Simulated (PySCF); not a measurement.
# C₂BrF₅: NMR shieldings, spin-spin couplings, relativistic core levels

Wanted: NMR shieldings, spin-spin couplings, relativistic core levels for C₂BrF₅ (`FC(F)(F)C(F)(F)Br`).

Programs: PySCF 2.14.0, with routines of our own; each step states its level. All values are computed. Atoms count from 0.

### 1 The system as given

8 atoms, charge 0, multiplicity 1; geometry from: GFN2-xTB.

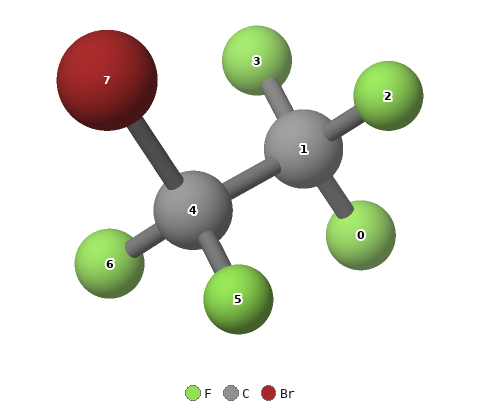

The starting geometry (fluorine green, carbon grey, bromine red).

### 2 Geometry optimisation at PBE0-D3(BJ)/def2-SVP

What the job is given:

```
{"job": {"xc": "PBE0", "basis": "def2-SVP", "d3": "d3bj", "grid": 1, "maxiter": 30, "shake": 0.01, "kind": "geom"}, "charge": 0, "multiplicity": 1}
F     -1.588860    -0.335890    -0.797550
C     -0.775050    -0.046240     0.190100
F     -1.141240     1.118650     0.721390
F     -0.871720    -0.983820     1.113110
C      0.688250     0.007740    -0.325260
F      0.810810     0.959420    -1.253230
F      1.040610    -1.154620    -0.860460
Br     1.892340     0.415610     1.159430
```

Command:

```bash
> OMP_NUM_THREADS=1 python heavy_run.py task.json out
```

This one command runs all jobs of the session in turn.

Output:

```text
step   0  E = -3147.98212386  max force = 0.010706
step   1  E = -3147.98208887  max force = 0.012048
step   2  E = -3147.98283289  max force = 0.005145
step   3  E = -3147.98308235  max force = 0.002800
step   4  E = -3147.98316315  max force = 0.000653
step   5  E = -3147.98322442  max force = 0.002177
step   6  E = -3147.98325197  max force = 0.001561
step   7  E = -3147.98325969  max force = 0.000607
step   8  E = -3147.98326054  max force = 0.000225
optimisation converged
```

Wall time 72 s (1 thread of Arm Neoverse V1, shared host); peak memory 0.55 GiB.

Step by step:

| step | energy from step 0 (eV) | largest force component (eV/Å) |
| --- | --- | --- |
| 0 | 0.0000 | 0.5505 |
| 1 | 0.0010 | 0.6195 |
| 2 | -0.0193 | 0.2646 |
| 3 | -0.0261 | 0.1440 |
| 4 | -0.0283 | 0.0336 |
| 5 | -0.0299 | 0.1119 |
| 6 | -0.0307 | 0.0803 |
| 7 | -0.0309 | 0.0312 |
| 8 | -0.0309 | 0.0116 |

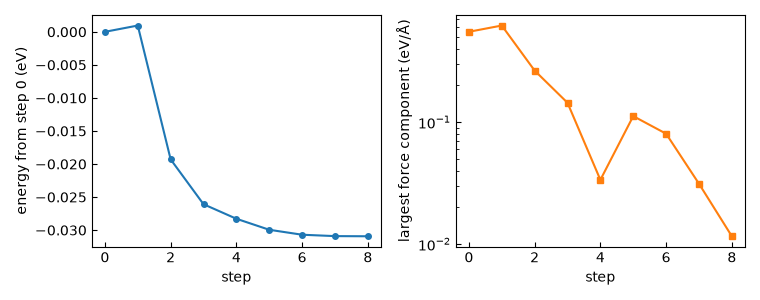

Energy and force, step by step.

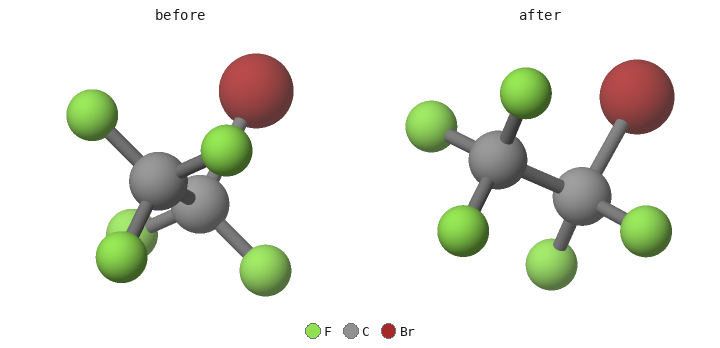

The geometry before (left) and after (right).

Close pairs (by a distance rule), those that changed most:

| bond | before (Å) | after (Å) | change (Å) |
| --- | --- | --- | --- |
| C4–Br7 | 1.955 | 1.930 | -0.024 |
| F0–C1 | 1.312 | 1.326 | +0.014 |
| C1–F2 | 1.332 | 1.322 | -0.010 |
| C4–F5 | 1.335 | 1.327 | -0.008 |
| C1–C4 | 1.552 | 1.547 | -0.006 |
| C1–F3 | 1.319 | 1.322 | +0.002 |
| C4–F6 | 1.327 | 1.327 | -0.000 |

The end geometry stands in the next job.

| at the end point | value |
| --- | --- |
| point group (found at 0.08 Å tolerance) | Cs |
| rotational constants (GHz, main isotopes) | 2.237, 1.053, 0.956 |
| dipole moment (D) | 0.44 |

### 3 NMR shieldings: PBE/pcJ-1 Br:dyall-v2z, spin–orbit

What the job is given:

```
{"job": {"kind": "hnmr", "xc": "PBE", "basis": {"default": "pcJ-1", "Br": "dyall-v2z"}, "rel": "so"}, "charge": 0, "multiplicity": 1}
F     -1.630023     0.000403    -0.744650
C     -0.694729     0.363990     0.121711
F     -0.507921     1.668934     0.027673
F     -1.100877     0.063476     1.343034
C      0.610293    -0.395261    -0.214017
F      0.965191    -0.091715    -1.455923
F      0.370595    -1.698235    -0.139716
Br     2.030987     0.077518     1.004069
```

Level: PBE/pcJ-1 Br:dyall-v2z GIAO NMR shielding, X2C with spin-orbit coupling, screened-nuclear two-electron part, Gaussian nuclei, gas phase.

Output:

```text
spin-free SCF
coarse grid: 44192 points
cycle   1  E = -3181.1137889644  dE =  1.289e+00  |g| = 1.175e+00  |ddm| = 2.682e+00
cycle   2  E = -3180.3294722693  dE =  7.843e-01  |g| = 2.554e+00  |ddm| = 1.800e+00
cycle   3  E = -3181.3163857967  dE = -9.869e-01  |g| = 1.282e-01  |ddm| = 1.317e+00
cycle   4  E = -3181.3162426821  dE =  1.431e-04  |g| = 1.196e-01  |ddm| = 1.855e-01
cycle   5  E = -3181.3190282618  dE = -2.786e-03  |g| = 2.256e-02  |ddm| = 1.179e-01
cycle   6  E = -3181.3191423773  dE = -1.141e-04  |g| = 4.779e-03  |ddm| = 2.632e-02
cycle   7  E = -3181.3191458616  dE = -3.484e-06  |g| = 1.673e-03  |ddm| = 4.567e-03
final grid: 93512 points
cycle   8  E = -3181.3192157746  dE =  8.266e-07  |g| = 3.268e-03  |ddm| = 2.443e-03
cycle   9  E = -3181.3192118797  dE =  3.895e-06  |g| = 6.114e-03  |ddm| = 4.812e-03
cycle  10  E = -3181.3192171055  dE = -5.226e-06  |g| = 2.757e-04  |ddm| = 3.336e-03
cycle  11  E = -3181.3192171057  dE = -2.046e-10  |g| = 2.796e-04  |ddm| = 3.030e-04
cycle  12  E = -3181.3192171168  dE = -1.108e-08  |g| = 3.000e-05  |ddm| = 1.444e-04
cycle  13  E = -3181.3192171169  dE = -1.360e-10  |g| = 5.236e-06  |ddm| = 2.902e-05
converged SCF energy = -3181.3192171169
two-component SCF
cycle   1  E = -3181.2522920887  dE = -3.181e+03  |FDS-SDF| = 2.196e+01
cycle   2  E = -3181.3975317322  dE = -1.452e-01  |FDS-SDF| = 7.944e-03
cycle   3  E = -3181.3975315686  dE =  1.636e-07  |FDS-SDF| = 2.845e-03
cycle   4  E = -3181.3975314175  dE =  1.511e-07  |FDS-SDF| = 2.100e-03
cycle   5  E = -3181.3975320119  dE = -5.944e-07  |FDS-SDF| = 7.856e-04
cycle   6  E = -3181.3975321174  dE = -1.055e-07  |FDS-SDF| = 4.293e-05
cycle   7  E = -3181.3975321176  dE = -1.628e-10  |FDS-SDF| = 2.108e-05
converged, E = -3181.3975321176

Field gradients (au) and densities at the nuclei (bohr^-3)
atom        Vxx        Vyy        Vzz        centre      nuclear mean
  0 F     -1.3863    -1.3995     2.7858        450.351        450.331
  1 C      0.1738     0.1789    -0.3527        126.095        126.093
  2 F     -1.3784    -1.4091     2.7875        450.348        450.328
  3 F     -1.3777    -1.4095     2.7872        450.348        450.328
  4 C      0.0595     0.2579    -0.3174        126.178        126.176
  5 F     -1.3900    -1.4524     2.8424        450.384        450.364
  6 F     -1.3910    -1.4523     2.8433        450.384        450.365
  7 Br    -4.1476    -4.2470     8.3946      40852.630      40792.696
without picture change
  7 Br                           8.6761                     66307.631

Core orbital energies (eV)
atom   shell        mean    spread
  7 Br 1s       -13301.662   0.000
  7 Br 2s        -1730.913   0.000
  7 Br 3s         -237.588   0.000
  7 Br 4s          -20.810   0.000
  7 Br 2p1/2     -1558.367   0.000
  7 Br 2p3/2     -1511.353   0.088
  7 Br 3p1/2      -177.691   0.000
  7 Br 3p3/2      -170.882   0.276
  7 Br 3d3/2       -67.083   0.279
  7 Br 3d5/2       -66.021   0.379

Shielding tensors (ppm)
atom      isotropic    diamagn.    paramagn.     s11        s22        s33       span
  0 F       271.89      469.03     -197.14     201.82     272.78     341.06     139.23
  1 C        53.61      240.76     -187.15      39.16      59.07      62.60      23.45
  2 F       261.74      469.00     -207.26     197.14     256.20     331.88     134.75
  3 F       261.75      469.03     -207.29     197.02     256.36     331.85     134.83
  4 C        55.90      240.31     -184.41      41.43      62.54      63.72      22.29
  5 F       238.38      468.71     -230.33     152.54     269.77     292.82     140.27
  6 F       238.32      468.74     -230.42     152.53     269.65     292.77     140.24
  7 Br     2075.20     2986.16     -910.96    1370.64    1682.85    3172.10    1801.46
```

Wall time 64 s (1 thread of Arm Neoverse V1, shared host); peak memory 1.1 GiB.

Key values:

| quantity | value |
| --- | --- |
| energy from spin-orbit coupling | -0.0783 Eh |

### 4 Spin-spin couplings: PBE/pcJ-1 Br:dyall-v2z, spin–orbit

The job, as its differences from that of step 3:

```diff
@@ -1,2 +1,2 @@
-{"job": {"kind": "hnmr", "xc": "PBE", "basis": {"default": "pcJ-1", "Br": "dyall-v2z"}, "rel": "so"}, "charge": 0, "multiplicity": 1}
+{"job": {"kind": "hj", "xc": "PBE", "basis": {"default": "pcJ-1", "Br": "dyall-v2z"}, "rel": "so", "atoms": [7]}, "charge": 0, "multiplicity": 1}
 F     -1.630023     0.000403    -0.744650
```

Method: PBE/pcJ-1 Br:dyall-v2z indirect spin-spin coupling, X2C with spin-orbit coupling, screened-nuclear two-electron part, Gaussian nuclei, gas phase.

Output:

```text
spin-free SCF
coarse grid: 44192 points
cycle   1  E = -3181.1137889644  dE =  1.289e+00  |g| = 1.175e+00  |ddm| = 2.682e+00
cycle   2  E = -3180.3294722693  dE =  7.843e-01  |g| = 2.554e+00  |ddm| = 1.800e+00
cycle   3  E = -3181.3163857967  dE = -9.869e-01  |g| = 1.282e-01  |ddm| = 1.317e+00
cycle   4  E = -3181.3162426821  dE =  1.431e-04  |g| = 1.196e-01  |ddm| = 1.855e-01
cycle   5  E = -3181.3190282618  dE = -2.786e-03  |g| = 2.256e-02  |ddm| = 1.179e-01
cycle   6  E = -3181.3191423773  dE = -1.141e-04  |g| = 4.779e-03  |ddm| = 2.632e-02
cycle   7  E = -3181.3191458616  dE = -3.484e-06  |g| = 1.673e-03  |ddm| = 4.567e-03
final grid: 93512 points
cycle   8  E = -3181.3192157746  dE =  8.266e-07  |g| = 3.268e-03  |ddm| = 2.443e-03
cycle   9  E = -3181.3192118797  dE =  3.895e-06  |g| = 6.114e-03  |ddm| = 4.812e-03
cycle  10  E = -3181.3192171055  dE = -5.226e-06  |g| = 2.757e-04  |ddm| = 3.336e-03
cycle  11  E = -3181.3192171057  dE = -2.046e-10  |g| = 2.796e-04  |ddm| = 3.030e-04
cycle  12  E = -3181.3192171168  dE = -1.108e-08  |g| = 3.000e-05  |ddm| = 1.444e-04
cycle  13  E = -3181.3192171169  dE = -1.360e-10  |g| = 5.236e-06  |ddm| = 2.902e-05
converged SCF energy = -3181.3192171169
two-component SCF
cycle   1  E = -3181.2522920887  dE = -3.181e+03  |FDS-SDF| = 2.196e+01
cycle   2  E = -3181.3975317322  dE = -1.452e-01  |FDS-SDF| = 7.944e-03
cycle   3  E = -3181.3975315686  dE =  1.636e-07  |FDS-SDF| = 2.845e-03
cycle   4  E = -3181.3975314175  dE =  1.511e-07  |FDS-SDF| = 2.100e-03
cycle   5  E = -3181.3975320119  dE = -5.944e-07  |FDS-SDF| = 7.856e-04
cycle   6  E = -3181.3975321174  dE = -1.055e-07  |FDS-SDF| = 4.293e-05
cycle   7  E = -3181.3975321176  dE = -1.628e-10  |FDS-SDF| = 2.108e-05
converged, E = -3181.3975321176

Indirect spin-spin couplings
  i        j     bonds      J/Hz   K/1e19 T2/J   anisotropy/Hz
  7  79Br   0  19F    3       34.70       12.21        31.6
  7  79Br   1  13C    2       13.71       18.05        41.5
  7  79Br   2  19F    3       -6.16       -2.17        49.8
  7  79Br   3  19F    3       -6.15       -2.17        49.8
  7  79Br   4  13C    1     -216.11     -284.54       179.7
  7  79Br   5  19F    2      -23.05       -8.11      -382.5
  7  79Br   6  19F    2      -23.23       -8.17      -382.5
```

Run time: 48 s. Hardware: 1 thread of Arm Neoverse V1, shared host; peak memory 0.97 GiB.

In short:

| quantity | value |
| --- | --- |
| energy from spin-orbit coupling | -0.0783 Eh |

### 5 Relativistic core levels: PBE/pcJ-1 Br:dyall-v2z, spin–orbit

The job, as its differences from that of step 4:

```diff
@@ -1,2 +1,2 @@
-{"job": {"kind": "hj", "xc": "PBE", "basis": {"default": "pcJ-1", "Br": "dyall-v2z"}, "rel": "so", "atoms": [7]}, "charge": 0, "multiplicity": 1}
+{"job": {"kind": "hxps", "xc": "PBE", "basis": {"default": "pcJ-1", "Br": "dyall-v2z"}, "rel": "so", "holes": [[7, "3d"]]}, "charge": 0, "multiplicity": 1}
 F     -1.630023     0.000403    -0.744650
```

Level: PBE/pcJ-1 Br:dyall-v2z core ionisation, delta-SCF with one localised hole, X2C with spin-orbit coupling, screened-nuclear two-electron part, Gaussian nuclei, gas phase.

Output:

```text
spin-free SCF
coarse grid: 44192 points
cycle   1  E = -3181.1137889644  dE =  1.289e+00  |g| = 1.175e+00  |ddm| = 2.682e+00
cycle   2  E = -3180.3294722693  dE =  7.843e-01  |g| = 2.554e+00  |ddm| = 1.800e+00
cycle   3  E = -3181.3163857967  dE = -9.869e-01  |g| = 1.282e-01  |ddm| = 1.317e+00
cycle   4  E = -3181.3162426821  dE =  1.431e-04  |g| = 1.196e-01  |ddm| = 1.855e-01
cycle   5  E = -3181.3190282618  dE = -2.786e-03  |g| = 2.256e-02  |ddm| = 1.179e-01
cycle   6  E = -3181.3191423773  dE = -1.141e-04  |g| = 4.779e-03  |ddm| = 2.632e-02
cycle   7  E = -3181.3191458616  dE = -3.484e-06  |g| = 1.673e-03  |ddm| = 4.567e-03
final grid: 93512 points
cycle   8  E = -3181.3192157746  dE =  8.266e-07  |g| = 3.268e-03  |ddm| = 2.443e-03
cycle   9  E = -3181.3192118797  dE =  3.895e-06  |g| = 6.114e-03  |ddm| = 4.812e-03
cycle  10  E = -3181.3192171055  dE = -5.226e-06  |g| = 2.757e-04  |ddm| = 3.336e-03
cycle  11  E = -3181.3192171057  dE = -2.046e-10  |g| = 2.796e-04  |ddm| = 3.030e-04
cycle  12  E = -3181.3192171168  dE = -1.108e-08  |g| = 3.000e-05  |ddm| = 1.444e-04
cycle  13  E = -3181.3192171169  dE = -1.360e-10  |g| = 5.236e-06  |ddm| = 2.902e-05
converged SCF energy = -3181.3192171169
two-component SCF
cycle   1  E = -3181.2522920887  dE = -3.181e+03  |FDS-SDF| = 2.196e+01
cycle   2  E = -3181.3975317322  dE = -1.452e-01  |FDS-SDF| = 7.944e-03
cycle   3  E = -3181.3975315686  dE =  1.636e-07  |FDS-SDF| = 2.845e-03
cycle   4  E = -3181.3975314175  dE =  1.511e-07  |FDS-SDF| = 2.100e-03
cycle   5  E = -3181.3975320119  dE = -5.944e-07  |FDS-SDF| = 7.856e-04
cycle   6  E = -3181.3975321174  dE = -1.055e-07  |FDS-SDF| = 4.293e-05
cycle   7  E = -3181.3975321176  dE = -1.628e-10  |FDS-SDF| = 2.108e-05
converged, E = -3181.3975321176

Field gradients (au) and densities at the nuclei (bohr^-3)
atom        Vxx        Vyy        Vzz        centre      nuclear mean
  0 F     -1.3863    -1.3995     2.7858        450.351        450.331
  1 C      0.1738     0.1789    -0.3527        126.095        126.093
  2 F     -1.3784    -1.4091     2.7875        450.348        450.328
  3 F     -1.3777    -1.4095     2.7872        450.348        450.328
  4 C      0.0595     0.2579    -0.3174        126.178        126.176
  5 F     -1.3900    -1.4524     2.8424        450.384        450.364
  6 F     -1.3910    -1.4523     2.8433        450.384        450.365
  7 Br    -4.1476    -4.2470     8.3946      40852.630      40792.696
without picture change
  7 Br                           8.6761                     66307.631

Core orbital energies (eV)
atom   shell        mean    spread
  7 Br 1s       -13301.662   0.000
  7 Br 2s        -1730.913   0.000
  7 Br 3s         -237.588   0.000
  7 Br 4s          -20.810   0.000
  7 Br 2p1/2     -1558.367   0.000
  7 Br 2p3/2     -1511.353   0.088
  7 Br 3p1/2      -177.691   0.000
  7 Br 3p3/2      -170.882   0.276
  7 Br 3d3/2       -67.083   0.279
  7 Br 3d5/2       -66.021   0.379

hole in 3d5/2 of atom 7
cycle   1  E = -3178.2129524181  dE = -3.178e+03  |FDS-SDF| = 2.213e+00
cycle   2  E = -3177.9659284853  dE =  2.470e-01  |FDS-SDF| = 2.837e+00
cycle   3  E = -3178.5336778149  dE = -5.677e-01  |FDS-SDF| = 5.138e-01
cycle   4  E = -3178.5612532754  dE = -2.758e-02  |FDS-SDF| = 2.755e-01
cycle   5  E = -3178.5718597046  dE = -1.061e-02  |FDS-SDF| = 5.589e-02
cycle   6  E = -3178.5724733331  dE = -6.136e-04  |FDS-SDF| = 1.376e-02
cycle   7  E = -3178.5725068012  dE = -3.347e-05  |FDS-SDF| = 7.279e-03
cycle   8  E = -3178.5725151414  dE = -8.340e-06  |FDS-SDF| = 1.058e-03
cycle   9  E = -3178.5725153181  dE = -1.767e-07  |FDS-SDF| = 4.324e-04
cycle  10  E = -3178.5725153485  dE = -3.040e-08  |FDS-SDF| = 6.477e-05
converged, E = -3178.5725153485

Core binding energies (eV)
atom   line    delta-SCF   -orbital   splitting
  7 Br 3d5/2      76.934      66.02     1.062
```

Run time: 48 s. Hardware: 1 thread of Arm Neoverse V1, shared host; peak memory 0.96 GiB.

From this job:

| quantity | value |
| --- | --- |
| energy from spin-orbit coupling | -0.0783 Eh |

### 6 NMR shieldings: PBE/pcJ-1 Br:dyall-v2z, non-relativistic

The job, as its differences from that of step 5:

```diff
@@ -1,2 +1,2 @@
-{"job": {"kind": "hxps", "xc": "PBE", "basis": {"default": "pcJ-1", "Br": "dyall-v2z"}, "rel": "so", "holes": [[7, "3d"]]}, "charge": 0, "multiplicity": 1}
+{"job": {"kind": "hnmr", "xc": "PBE", "basis": {"default": "pcJ-1", "Br": "dyall-v2z"}, "rel": "nr"}, "charge": 0, "multiplicity": 1}
 F     -1.630023     0.000403    -0.744650
```

With the program's defaults for keys left out, this is: PBE/pcJ-1 Br:dyall-v2z GIAO NMR shielding, non-relativistic, Gaussian nuclei, gas phase.

Output:

```text
non-relativistic SCF
coarse grid: 44192 points
cycle   1  E = -3148.4397773157  dE = -1.999e+01  |g| = 2.816e+00  |ddm| = 2.750e+00
cycle   2  E = -3147.7206278320  dE =  7.191e-01  |g| = 2.697e+00  |ddm| = 1.734e+00
cycle   3  E = -3148.3619671929  dE = -6.413e-01  |g| = 1.371e+00  |ddm| = 1.883e+00
cycle   4  E = -3148.6576089659  dE = -2.956e-01  |g| = 3.331e-01  |ddm| = 8.338e-01
cycle   5  E = -3148.6669261574  dE = -9.317e-03  |g| = 8.924e-02  |ddm| = 2.371e-01
cycle   6  E = -3148.6678615558  dE = -9.354e-04  |g| = 3.938e-02  |ddm| = 1.054e-01
cycle   7  E = -3148.6682319105  dE = -3.704e-04  |g| = 5.082e-03  |ddm| = 4.181e-02
cycle   8  E = -3148.6682359476  dE = -4.037e-06  |g| = 2.146e-03  |ddm| = 5.146e-03
final grid: 93512 points
cycle   9  E = -3148.6681022421  dE =  1.506e-06  |g| = 3.993e-03  |ddm| = 3.328e-03
cycle  10  E = -3148.6680962390  dE =  6.003e-06  |g| = 7.623e-03  |ddm| = 6.277e-03
cycle  11  E = -3148.6681043650  dE = -8.126e-06  |g| = 3.709e-04  |ddm| = 4.359e-03
cycle  12  E = -3148.6681043874  dE = -2.240e-08  |g| = 7.041e-05  |ddm| = 2.974e-04
cycle  13  E = -3148.6681043880  dE = -6.271e-10  |g| = 6.740e-06  |ddm| = 3.988e-05
converged SCF energy = -3148.6681043880
check of the scalar solution
cycle   1  E = -3148.6681043880  dE = -3.149e+03  |FDS-SDF| = 6.740e-06
cycle   2  E = -3148.6681043880  dE =  1.182e-11  |FDS-SDF| = 1.195e-05
converged, E = -3148.6681043880

Field gradients (au) and densities at the nuclei (bohr^-3)
atom        Vxx        Vyy        Vzz        centre      nuclear mean
  0 F     -1.3833    -1.3969     2.7801        445.557        445.530
  1 C      0.1739     0.1790    -0.3529        125.514        125.511
  2 F     -1.3758    -1.4054     2.7812        445.554        445.528
  3 F     -1.3751    -1.4058     2.7809        445.554        445.528
  4 C      0.0623     0.2569    -0.3192        125.594        125.592
  5 F     -1.3886    -1.4515     2.8401        445.590        445.563
  6 F     -1.3897    -1.4514     2.8411        445.590        445.564
  7 Br    -3.9032    -3.9973     7.9004      29281.486      29257.647

Core orbital energies (eV)
atom   shell        mean    spread
  7 Br 1s       -13087.282   0.000
  7 Br 2s        -1681.229   0.000
  7 Br 3s         -229.390   0.000
  7 Br 4s          -20.188   0.000
  7 Br 2p        -1515.441   0.131
  7 Br 3p         -171.412   0.419
  7 Br 3d          -68.095   0.418

Shielding tensors (ppm)
atom      isotropic    diamagn.    paramagn.     s11        s22        s33       span
  0 F       266.98      471.99     -205.01     196.88     267.24     336.82     139.94
  1 C        50.42      241.57     -191.14      35.93      55.24      60.10      24.17
  2 F       257.41      471.95     -214.54     192.48     251.49     328.24     135.76
  3 F       257.41      471.98     -214.57     192.37     251.66     328.21     135.84
  4 C        37.25      240.89     -203.65      12.35      38.63      60.76      48.42
  5 F       233.28      471.65     -238.37     146.53     263.45     289.86     143.33
  6 F       233.22      471.68     -238.45     146.52     263.30     289.85     143.33
  7 Br     1778.11     3122.05    -1343.94    1049.92    1354.03    2930.36    1880.44
```

Wall time 22 s (1 thread of Arm Neoverse V1, shared host); peak memory 1.1 GiB.

### 7 Spin-spin couplings: PBE/pcJ-1 Br:dyall-v2z, non-relativistic

The job, as its differences from that of step 6:

```diff
@@ -1,2 +1,2 @@
-{"job": {"kind": "hnmr", "xc": "PBE", "basis": {"default": "pcJ-1", "Br": "dyall-v2z"}, "rel": "nr"}, "charge": 0, "multiplicity": 1}
+{"job": {"kind": "hj", "xc": "PBE", "basis": {"default": "pcJ-1", "Br": "dyall-v2z"}, "rel": "nr", "atoms": [7]}, "charge": 0, "multiplicity": 1}
 F     -1.630023     0.000403    -0.744650
```

With the program's defaults for keys left out, this is: PBE/pcJ-1 Br:dyall-v2z indirect spin-spin coupling, non-relativistic, Gaussian nuclei, gas phase.

Output:

```text
non-relativistic SCF
coarse grid: 44192 points
cycle   1  E = -3148.4397773157  dE = -1.999e+01  |g| = 2.816e+00  |ddm| = 2.750e+00
cycle   2  E = -3147.7206278320  dE =  7.191e-01  |g| = 2.697e+00  |ddm| = 1.734e+00
cycle   3  E = -3148.3619671929  dE = -6.413e-01  |g| = 1.371e+00  |ddm| = 1.883e+00
cycle   4  E = -3148.6576089659  dE = -2.956e-01  |g| = 3.331e-01  |ddm| = 8.338e-01
cycle   5  E = -3148.6669261574  dE = -9.317e-03  |g| = 8.924e-02  |ddm| = 2.371e-01
cycle   6  E = -3148.6678615558  dE = -9.354e-04  |g| = 3.938e-02  |ddm| = 1.054e-01
cycle   7  E = -3148.6682319105  dE = -3.704e-04  |g| = 5.082e-03  |ddm| = 4.181e-02
cycle   8  E = -3148.6682359476  dE = -4.037e-06  |g| = 2.146e-03  |ddm| = 5.146e-03
final grid: 93512 points
cycle   9  E = -3148.6681022421  dE =  1.506e-06  |g| = 3.993e-03  |ddm| = 3.328e-03
cycle  10  E = -3148.6680962390  dE =  6.003e-06  |g| = 7.623e-03  |ddm| = 6.277e-03
cycle  11  E = -3148.6681043650  dE = -8.126e-06  |g| = 3.709e-04  |ddm| = 4.359e-03
cycle  12  E = -3148.6681043874  dE = -2.240e-08  |g| = 7.041e-05  |ddm| = 2.974e-04
cycle  13  E = -3148.6681043880  dE = -6.271e-10  |g| = 6.740e-06  |ddm| = 3.988e-05
converged SCF energy = -3148.6681043880
two-component SCF
cycle   1  E = -3148.6681043880  dE = -3.149e+03  |FDS-SDF| = 6.740e-06
cycle   2  E = -3148.6681043880  dE =  1.364e-11  |FDS-SDF| = 1.195e-05
converged, E = -3148.6681043880

Indirect spin-spin couplings
  i        j     bonds      J/Hz   K/1e19 T2/J   anisotropy/Hz
  7  79Br   0  19F    3       32.20       11.33        33.6
  7  79Br   1  13C    2       13.43       17.68        39.0
  7  79Br   2  19F    3       -4.90       -1.72        48.3
  7  79Br   3  19F    3       -4.89       -1.72        48.3
  7  79Br   4  13C    1     -209.62     -275.99       232.1
  7  79Br   5  19F    2       -8.44       -2.97      -386.3
  7  79Br   6  19F    2       -8.61       -3.03      -386.3
```

Run time: 19 s. Hardware: 1 thread of Arm Neoverse V1, shared host; peak memory 0.81 GiB.

[end of part 1 of 2]
